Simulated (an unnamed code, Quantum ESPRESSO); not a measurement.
# Band line-up of the AlP/BeTe(110) superlattice, 5 + 5 layers, a = 5.473 Å, part 2 of 7

Wanted: the band alignment of the AlP/BeTe(110) superlattice, 5 + 5 layers, a = 5.473 Å.

Quantum ESPRESSO 7.5; plane-wave DFT, LDA, GBRV ultrasoft pseudopotentials; cross-check by the unnamed code with PAW datasets.

So far. Step 3 (Ground state of bulk AlP): The run needed 7 iterations to bring the estimated error under 1e-07 Ry.

## Step 4: Band structure of bulk AlP

The density is frozen and the levels are solved along a path.

Input file a.bands.in:

```
&control
  prefix = 'a.bands'
  outdir = './out'
  pseudo_dir = './pseudo'
  calculation = 'bands'
/
&system
  ibrav = 0
  nat = 4
  ntyp = 2
  ecutwfc = 40
  ecutrho = 200
  occupations = 'smearing'
  smearing = 'fd'
  degauss = 0.002
  nbnd = 16
/
&electrons
  conv_thr = 1e-07
  mixing_beta = 0.5
  electron_maxstep = 120
/
ATOMIC_SPECIES
  Al  26.9815  al_lda_v1.uspp.F.UPF
  P   30.9738  p_lda_v1.5.uspp.F.UPF
CELL_PARAMETERS angstrom
  5.47300000000000 0.00000000000000 0.00000000000000
  0.00000000000000 3.86999541343397 0.00000000000000
  0.00000000000000 0.00000000000000 3.86999541343397
ATOMIC_POSITIONS crystal
  Al  0.000000000000 0.000000000000 0.000000000000
  P   0.250000000000 0.500000000000 0.000000000000
  Al  0.500000000000 0.500000000000 0.500000000000
  P   0.750000000000 0.000000000000 0.500000000000
K_POINTS crystal_b
6
  0.0000000000 0.0000000000 0.0000000000 20
  1.0000000000 0.0000000000 0.0000000000 1
  0.0000000000 0.0000000000 0.0000000000 20
  0.5000000000 0.0000000000 0.5000000000 1
  0.0000000000 0.0000000000 0.0000000000 20
  0.0000000000 0.5000000000 0.5000000000 1
```

On the command line:

```bash
$ cp -r out/a.save out/a.bands.save
$ cp out/a.xml out/a.bands.xml
$ OMP_NUM_THREADS=1 mpirun -n 4 pw.x -nk 4 -in a.bands.in > a.bands.out
```

The program printed:

```text
[banner, memory and clock lines left out]
Program PWSCF v.7.5 starts

          URL

     Atomic positions and unit cell read from directory:
     ./out/a.bands.save/

     Found identity + ( -0.5000 -0.5000 -0.5000) symmetry
     This is a supercell, fractional translations are disabled
     Message from routine setup:
     using ibrav=0 with symmetry is DISCOURAGED, use correct ibrav instead

     G-vector sticks info

     bravais-lattice index     =            0
     lattice parameter (alat)  =      10.3425  a.u.
     unit-cell volume          =     553.1500 (a.u.)^3
     number of atoms/cell      =            4
     number of atomic types    =            2
     number of electrons       =        16.00
     number of Kohn-Sham states=           16
     kinetic-energy cutoff     =      40.0000  Ry
     charge density cutoff     =     200.0000  Ry
     Exchange-correlation=  SLA  PZ   NOGX NOGC
                           (   1   1   0   0   0   0   0)

     celldm(1)=  10.342471  celldm(2)=   0.000000  celldm(3)=   0.000000
     celldm(4)=   0.000000  celldm(5)=   0.000000  celldm(6)=   0.000000

     crystal axes: (cart. coord. in units of alat)
               a(1) = (   1.000000   0.000000   0.000000 )
               a(2) = (   0.000000   0.707107   0.000000 )
               a(3) = (   0.000000   0.000000   0.707107 )

     reciprocal axes: (cart. coord. in units 2 pi/alat)
               b(1) = (  1.000000  0.000000  0.000000 )
               b(2) = (  0.000000  1.414214  0.000000 )
               b(3) = (  0.000000  0.000000  1.414214 )

     PseudoPot. # 1 for Al read from file:
     ./pseudo/al_lda_v1.uspp.F.UPF
     Pseudo is Ultrasoft + core correction, Zval =  3.0
     Generated by new atomic code, or converted to UPF format
     Using radial grid of  893 points,  3 beta functions with:
                l(1) =   0
                l(2) =   1
                l(3) =   2
     Q(r) pseudized with  8 coefficients,  rinner =    0.900   0.900   0.900
                                                       0.900   0.900

     PseudoPot. # 2 for P  read from file:
     ./pseudo/p_lda_v1.5.uspp.F.UPF
     Pseudo is Ultrasoft + core correction, Zval =  5.0
     Generated by new atomic code, or converted to UPF format
     Using radial grid of  903 points,  6 beta functions with:
                l(1) =   0
                l(2) =   0
                l(3) =   1
                l(4) =   1
                l(5) =   2
                l(6) =   2
     Q(r) pseudized with  8 coefficients,  rinner =    1.300   1.300   1.300
                                                       1.300   1.300

     atomic species   valence    mass     pseudopotential
     Al                3.00    26.98150     Al( 1.00)
     P                 5.00    30.97380     P ( 1.00)

      8 Sym. Ops. (no inversion) found

   Cartesian axes

     site n.     atom                  positions (alat units)
         1        Al     tau(   1) = (   0.0000000   0.0000000   0.0000000  )
         2        P      tau(   2) = (   0.2500000   0.3535534   0.0000000  )
         3        Al     tau(   3) = (   0.5000000   0.3535534   0.3535534  )
         4        P      tau(   4) = (   0.7500000   0.0000000   0.3535534  )

     number of k points=    63  Fermi-Dirac smearing, width (Ry)=  0.0020
                       cart. coord. in units 2pi/alat
        k(    1) = (   0.0000000   0.0000000   0.0000000), wk =   0.0317460
        k(    2) = (   0.0500000   0.0000000   0.0000000), wk =   0.0317460
        k(    3) = (   0.1000000   0.0000000   0.0000000), wk =   0.0317460
        k(    4) = (   0.1500000   0.0000000   0.0000000), wk =   0.0317460
        k(    5) = (   0.2000000   0.0000000   0.0000000), wk =   0.0317460
        k(    6) = (   0.2500000   0.0000000   0.0000000), wk =   0.0317460
        k(    7) = (   0.3000000   0.0000000   0.0000000), wk =   0.0317460
        k(    8) = (   0.3500000   0.0000000   0.0000000), wk =   0.0317460
        k(    9) = (   0.4000000   0.0000000   0.0000000), wk =   0.0317460
        k(   10) = (   0.4500000   0.0000000   0.0000000), wk =   0.0317460
        k(   11) = (   0.5000000   0.0000000   0.0000000), wk =   0.0317460
        k(   12) = (   0.5500000   0.0000000   0.0000000), wk =   0.0317460
        k(   13) = (   0.6000000   0.0000000   0.0000000), wk =   0.0317460
        k(   14) = (   0.6500000   0.0000000   0.0000000), wk =   0.0317460
        k(   15) = (   0.7000000   0.0000000   0.0000000), wk =   0.0317460
        k(   16) = (   0.7500000   0.0000000   0.0000000), wk =   0.0317460
        k(   17) = (   0.8000000   0.0000000   0.0000000), wk =   0.0317460
        k(   18) = (   0.8500000   0.0000000   0.0000000), wk =   0.0317460
        k(   19) = (   0.9000000   0.0000000   0.0000000), wk =   0.0317460
        k(   20) = (   0.9500000   0.0000000   0.0000000), wk =   0.0317460
        k(   21) = (   1.0000000   0.0000000   0.0000000), wk =   0.0317460
        k(   22) = (   0.0000000   0.0000000   0.0000000), wk =   0.0317460
        k(   23) = (   0.0250000   0.0000000   0.0353553), wk =   0.0317460
        k(   24) = (   0.0500000   0.0000000   0.0707107), wk =   0.0317460
        k(   25) = (   0.0750000   0.0000000   0.1060660), wk =   0.0317460
        k(   26) = (   0.1000000   0.0000000   0.1414214), wk =   0.0317460
        k(   27) = (   0.1250000   0.0000000   0.1767767), wk =   0.0317460
        k(   28) = (   0.1500000   0.0000000   0.2121320), wk =   0.0317460
        k(   29) = (   0.1750000   0.0000000   0.2474874), wk =   0.0317460
        k(   30) = (   0.2000000   0.0000000   0.2828427), wk =   0.0317460
        k(   31) = (   0.2250000   0.0000000   0.3181981), wk =   0.0317460
        k(   32) = (   0.2500000   0.0000000   0.3535534), wk =   0.0317460
        k(   33) = (   0.2750000   0.0000000   0.3889087), wk =   0.0317460
        k(   34) = (   0.3000000   0.0000000   0.4242641), wk =   0.0317460
        k(   35) = (   0.3250000   0.0000000   0.4596194), wk =   0.0317460
        k(   36) = (   0.3500000   0.0000000   0.4949747), wk =   0.0317460
        k(   37) = (   0.3750000   0.0000000   0.5303301), wk =   0.0317460
        k(   38) = (   0.4000000   0.0000000   0.5656854), wk =   0.0317460
        k(   39) = (   0.4250000   0.0000000   0.6010408), wk =   0.0317460
        k(   40) = (   0.4500000   0.0000000   0.6363961), wk =   0.0317460
        k(   41) = (   0.4750000   0.0000000   0.6717514), wk =   0.0317460
        k(   42) = (   0.5000000   0.0000000   0.7071068), wk =   0.0317460
        k(   43) = (   0.0000000   0.0000000   0.0000000), wk =   0.0317460
        k(   44) = (   0.0000000   0.0353553   0.0353553), wk =   0.0317460
[...]
-6.6266  -4.4827  -0.4070   2.2787   2.7324   3.8783   4.6604   4.6605
     6.5598   7.6058   8.2050   9.3908   9.3908   9.4359  13.1745  13.1745

          k = 0.1250 0.0000 0.1768 (  2387 PWs)   bands (ev):

    -6.5651  -4.5284  -0.3238   2.1440   2.7853   3.5071   4.6101   4.6101
     6.6879   7.9081   8.2381   9.4809   9.4809   9.6753  13.0448  13.0449

          k = 0.1500 0.0000 0.2121 (  2378 PWs)   bands (ev):

    -6.4909  -4.5790  -0.2434   2.0282   2.8489   3.1181   4.5538   4.5539
     6.8200   8.2103   8.2649   9.5737   9.5737   9.9864  12.9383  12.9384

          k = 0.1750 0.0000 0.2475 (  2382 PWs)   bands (ev):

    -6.4044  -4.6323  -0.1791   1.9496   2.7213   2.9227   4.4939   4.4940
     6.9584   8.1460   8.6630   9.6596   9.6597  10.3394  12.8019  12.8701

          k = 0.2000 0.0000 0.2828 (  2373 PWs)   bands (ev):

    -6.3064  -4.6863  -0.1439   1.9245   2.3238   3.0057   4.4323   4.4324
     7.1049   8.0630   9.0887   9.7292   9.7292  10.7125  12.3154  12.5839

          k = 0.2250 0.0000 0.3182 (  2371 PWs)   bands (ev):

    -6.1978  -4.7396  -0.1460   1.9309   1.9627   3.0969   4.3708   4.3709
     7.2597   7.9722   9.5242   9.7750   9.7750  11.0910  11.8561  12.1636

          k = 0.2500 0.0000 0.3536 (  2363 PWs)   bands (ev):

    -6.0800  -4.7907  -0.1848   1.5470   2.0642   3.1949   4.3110   4.3110
     7.4217   7.8801   9.7935   9.7935   9.9304  11.4615  11.4623  11.7611

          k = 0.2750 0.0000 0.3889 (  2356 PWs)   bands (ev):

    -5.9544  -4.8387  -0.2521   1.1759   2.2205   3.2981   4.2540   4.2540
     7.5873   7.7909   9.7863   9.7863  10.1758  11.2620  11.3796  11.8133

          k = 0.3000 0.0000 0.4243 (  2359 PWs)   bands (ev):

    -5.8233  -4.8827  -0.3368   0.8216   2.4191   3.4045   4.2009   4.2010
     7.7072   7.7494   9.7584   9.7585  10.0722  11.0221  11.4465  12.1280

          k = 0.3250 0.0000 0.4596 (  2354 PWs)   bands (ev):

    -5.6891  -4.9223  -0.4284   0.4880   2.6475   3.5116   4.1526   4.1526
     7.6308   7.8937   9.7169   9.7169   9.7880  10.6921  11.8494  12.3879

          k = 0.3500 0.0000 0.4950 (  2355 PWs)   bands (ev):

    -5.5552  -4.9569  -0.5190   0.1795   2.8941   3.6163   4.1097   4.1097
     7.5631   7.9931   9.5098   9.6684   9.6684  10.3931  12.2888  12.5788

          k = 0.3750 0.0000 0.5303 (  2350 PWs)   bands (ev):

    -5.4260  -4.9864  -0.6028  -0.0988   3.1477   3.7153   4.0727   4.0727
     7.5047   8.0043   9.3246   9.6190   9.6190  10.1291  12.6725  12.6996

          k = 0.4000 0.0000 0.5657 (  2360 PWs)   bands (ev):

    -5.3066  -5.0106  -0.6757  -0.3409   3.3962   3.8047   4.0419   4.0420
     7.4564   7.9020   9.2708   9.5732   9.5732   9.9043  12.7644  12.9075

          k = 0.4250 0.0000 0.6010 (  2362 PWs)   bands (ev):

    -5.2034  -5.0294  -0.7349  -0.5402   3.6245   3.8802   4.0178   4.0178
     7.4184   7.7267   9.3143   9.5344   9.5344   9.7231  12.7933  12.9566

          k = 0.4500 0.0000 0.6364 (  2358 PWs)   bands (ev):

    -5.1228  -5.0429  -0.7784  -0.6895   3.8136   3.9379   4.0004   4.0004
     7.3912   7.5472   9.3917   9.5051   9.5052   9.5899  12.8031  12.9005

          k = 0.4750 0.0000 0.6718 (  2354 PWs)   bands (ev):

    -5.0714  -5.0509  -0.8050  -0.7823   3.9410   3.9741   3.9899   3.9899
     7.3747   7.4168   9.4562   9.4870   9.4870   9.5083  12.8049  12.8328

          k = 0.5000 0.0000 0.7071 (  2340 PWs)   bands (ev):

    -5.0536  -5.0536  -0.8139  -0.8139   3.9864   3.9864   3.9864   3.9865
     7.3692   7.3693   9.4808   9.4808   9.4808   9.4809  12.8049  12.8050

          k = 0.0000 0.0000 0.0000 (  2405 PWs)   bands (ev):

    -6.7373  -4.3895  -0.5925   2.6366   2.6366   4.7613   4.7614   4.7614
     6.2184   7.0826   7.7705   9.1981   9.1981   9.1981  13.5480  13.5480

          k = 0.0000 0.0354 0.0354 (  2403 PWs)   bands (ev):

    -6.7280  -4.3882  -0.5853   2.6072   2.6130   4.6963   4.7382   4.7383
     6.2695   7.1343   7.8393   9.1674   9.2335   9.2335  13.4543  13.5597

          k = 0.0000 0.0707 0.0707 (  2387 PWs)   bands (ev):

    -6.7002  -4.3847  -0.5641   2.5238   2.5470   4.5172   4.6712   4.6713
     6.4176   7.2849   8.0281   9.0790   9.3373   9.3374  13.2015  13.5948

          k = 0.0000 0.1061 0.1061 (  2377 PWs)   bands (ev):

    -6.6539  -4.3791  -0.5297   2.3985   2.4509   4.2581   4.5670   4.5670
     6.6500   7.5230   8.2971   8.9419   9.5028   9.5028  12.8516  13.6532

          k = 0.0000 0.1414 0.1414 (  2381 PWs)   bands (ev):

    -6.5896  -4.3721  -0.4838   2.2466   2.3394   3.9499   4.4341   4.4342
     6.9509   7.8343   8.6030   8.7685   9.7209   9.7209  12.4680  13.7349

          k = 0.0000 0.1768 0.1768 (  2371 PWs)   bands (ev):

    -6.5074  -4.3642  -0.4289   2.0834   2.2257   3.6138   4.2816   4.2817
     7.3046   8.2053   8.5683   8.9036   9.9824   9.9824  12.1092  13.2317

          k = 0.0000 0.2121 0.2121 (  2369 PWs)   bands (ev):

    -6.4080  -4.3563  -0.3688   1.9230   2.1204   3.2626   4.1174   4.1175
     7.6959   8.3544   8.6248   9.1393  10.2789  10.2789  11.8408  12.6314

          k = 0.0000 0.2475 0.2475 (  2369 PWs)   bands (ev):

    -6.2919  -4.3491  -0.3092   1.7786   2.0314   2.9042   3.9481   3.9482
     8.1071   8.1333   9.0836   9.2421  10.6035  10.6035  11.7387  12.0578

          k = 0.0000 0.2828 0.2828 (  2367 PWs)   bands (ev):

    -6.1601  -4.3433  -0.2570   1.6626   1.9642   2.5435   3.7791   3.7791
     7.9109   8.5100   9.1733   9.5743  10.9505  10.9505  11.5393  11.7923

          k = 0.0000 0.3182 0.3182 (  2366 PWs)   bands (ev):

    -6.0136  -4.3396  -0.2208   1.5868   1.9225   2.1839   3.6143   3.6143
     7.6918   8.8443   8.9707  10.0885  11.1358  11.2197  11.3156  11.3156

          k = 0.0000 0.3536 0.3536 (  2374 PWs)   bands (ev):

    -5.8539  -4.3383  -0.2078   1.5603   1.8281   1.9084   3.4570   3.4570
     7.4790   8.7021   8.9871  10.5267  10.7622  10.9699  11.6954  11.6954

          k = 0.0000 0.3889 0.3889 (  2358 PWs)   bands (ev):

    -5.6828  -4.3396  -0.2208   1.4784   1.5868   1.9225   3.3095   3.3096
     7.2749   8.4162   8.8443  10.0885  11.1357  11.2197  12.0874  12.0874

          k = 0.0000 0.4243 0.4243 (  2366 PWs)   bands (ev):

    -5.5026  -4.3433  -0.2570   1.1375   1.6626   1.9642   3.1739   3.1740
     7.0814   8.1406   8.5100   9.5743  11.5393  11.7923  12.4898  12.4898

          k = 0.0000 0.4596 0.4596 (  2360 PWs)   bands (ev):

    -5.3165  -4.3491  -0.3091   0.8088   1.7786   2.0314   3.0516   3.0516
     6.9004   7.8895   8.1072   9.0836  12.0578  12.3813  12.9009  12.9009

          k = 0.0000 0.4950 0.4950 (  2368 PWs)   bands (ev):

    -5.1287  -4.3563  -0.3688   0.4965   1.9230   2.1204   2.9437   2.9437
     6.7343   7.6705   7.6960   8.6248  12.6314  12.9800  13.3195  13.3195

          k = 0.0000 0.5303 0.5303 (  2366 PWs)   bands (ev):

    -4.9445  -4.3642  -0.4288   0.2064   2.0833   2.2257   2.8511   2.8511
     6.5860   7.3046   7.4866   8.2053  13.2317  13.5829  13.7441  13.7441

          k = 0.0000 0.5657 0.5657 (  2368 PWs)   bands (ev):

    -4.7713  -4.3721  -0.4837  -0.0540   2.2465   2.3394   2.7745   2.7745
     6.4588   6.9509   7.3384   7.8343  13.8393  14.1721  14.1721  14.1826

          k = 0.0000 0.6010 0.6010 (  2364 PWs)   bands (ev):

    -4.6183  -4.3791  -0.5297  -0.2753   2.3985   2.4509   2.7144   2.7144
     6.3559   6.6500   7.2252   7.5230  14.4322  14.5988  14.5988  14.7641

          k = 0.0000 0.6364 0.6364 (  2346 PWs)   bands (ev):

    -4.4964  -4.3847  -0.5641  -0.4462   2.5238   2.5470   2.6712   2.6713
     6.2803   6.4176   7.1455   7.2849  14.9721  15.0116  15.0116  15.2698

          k = 0.0000 0.6718 0.6718 (  2330 PWs)   bands (ev):

    -4.4171  -4.3882  -0.5853  -0.5550   2.6072   2.6130   2.6452   2.6453
     6.2340   6.2695   7.0982   7.1343  15.3705  15.3705  15.3818  15.5053

          k = 0.0000 0.7071 0.7071 (  2324 PWs)   bands (ev):

    -4.3895  -4.3895  -0.5925  -0.5924   2.6365   2.6365   2.6366   2.6366
     6.2184   6.2184   7.0825   7.0826  15.5407  15.5407  15.5407  15.5407

     XML data file, pseudopotentials, collected wavefunctions

```

Read from the output:

| Quantity | Value |
| --- | --- |
| valence top, on the run's zero | 4.761 eV |
| conduction bottom, on the run's zero | 6.218 eV |
| gap by band count | 1.457 eV |

Band numbers count within the set of bands kept for display; the cell holds two formula units, so the X point along 001 folds onto the zone centre. The electronic bands at the labelled points (eV, zero at the Fermi level, which the smearing puts inside the gap; v1 is the highest filled band, c1 the lowest empty one):

```
point     v4     v3     v2     v1    c1    c2    c3    c4
    L  -1.46  -1.46  -1.46  -1.46  1.92  1.92  4.03  4.03
    Γ  -2.81  -0.69  -0.69  -0.69  0.77  1.63  2.32  3.75
    X  -2.81  -2.81  -2.81  -2.81  0.77  0.77  1.63  1.63
```

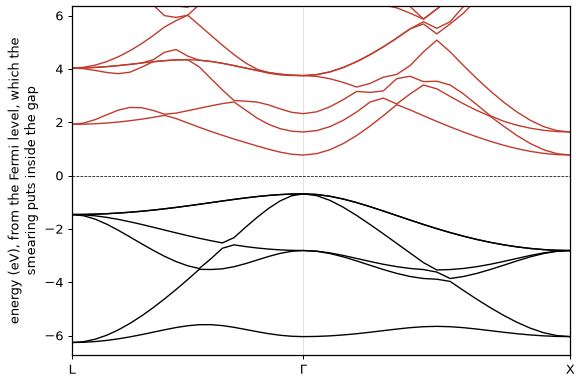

Electronic bands along the path; lines of filled and empty bands in two colours.

## Step 5: Electrostatic potential of bulk AlP

plot_num = 11 writes the bare and Hartree potential, whose mean serves as the common reference.

Input file a.pot.in:

```
&inputpp
  prefix = 'a'
  outdir = './out'
  filplot = 'a.pot.dat'
  plot_num = 11
/
```

On the command line:

```bash
$ OMP_NUM_THREADS=1 mpirun -n 4 pp.x -in a.pot.in > a.pot.out
```

The program printed:

```text
[banner, memory and clock lines left out]
Program POST-PROC v.7.5 starts

          URL

     ./out/a.save/

     IMPORTANT: XC functional enforced from input :
     Exchange-correlation= PZ
                           (   1   1   0   0   0   0   0)
     Any further DFT definition will be discarded
     Please, verify this is what you really want

     Calling punch_plot, plot_num =  11
     Writing data to file  a.pot.dat
     Message from routine chdens:
     namelist plot not found or invalid, exiting
```

Electrostatic potential energy of an electron; zero at the Fermi level, which the smearing puts inside the gap. Potential energy, planar mean against z:

```
z (Å)  potential energy, planar mean (eV)
 0.00                               -9.38
 0.32                               -6.73
 0.54                               -3.39
 0.86                              -0.285
 1.18                              -0.891
 1.40                               -3.39
 1.72                               -8.13
 2.04                               -9.06
 2.37                               -5.07
 2.58                               -1.94
 2.90                             -0.0901
 3.23                               -1.94
 3.44                               -5.07
 3.76                               -9.06
```

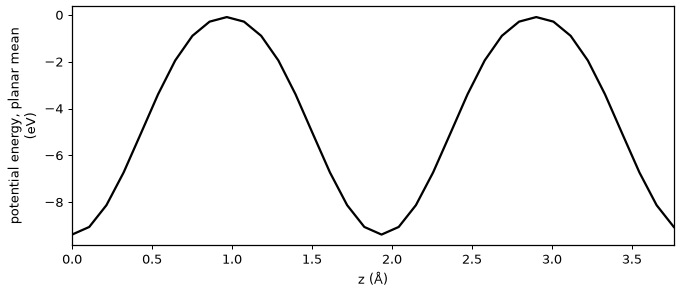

Potential energy, planar mean against z.

## Step 6: Planar and running averages of bulk AlP

average.x takes the planar mean and smooths it over a window of one repeat.

Input file a.avg.in:

```
1
a.pot.dat
1.0
40
3
7.3132314349
```

On the command line:

```bash
$ OMP_NUM_THREADS=1 average.x < a.avg.in > a.avg.out
```

The program printed:

```text
[banner, memory and clock lines left out]
Program AVERAGE v.7.5 starts

          URL

     Reading header from file  a.pot.dat
     Reading data from file  a.pot.dat
     Output written to file avg.dat

[...]
```

This step gave:

| Item | Value |
| --- | --- |
| average.x's running mean over the crystal, on the run's own zero | 0.9772 eV |
| mean potential by an exact Fourier window over the crystal, on the run's own zero | 0.9772 eV |

Electrostatic potential energy of an electron; zero at the Fermi level, which the smearing puts inside the gap; window 3.8700 Å. The potential energy, running mean stays at -4.47 eV for z from 0 to 3.77 Å.

(Continued in part 3 of 7.)

[Logs are printed without paths, hosts, clocks, repeated set-up lines and the standing remarks that a program may print on its own settings, such as how far it seeks lower states.]

[Hosts, paths, dates, database ids (printed as entryN), source tags and the programs' standing remarks are cut or masked in the printed files.]

[Maps of the electrostatic potential energy from the unnamed code leave out the sawtooth potential of an applied field or a dipole correction, so their vacuum need not be flat; planar profiles and work functions include it.]
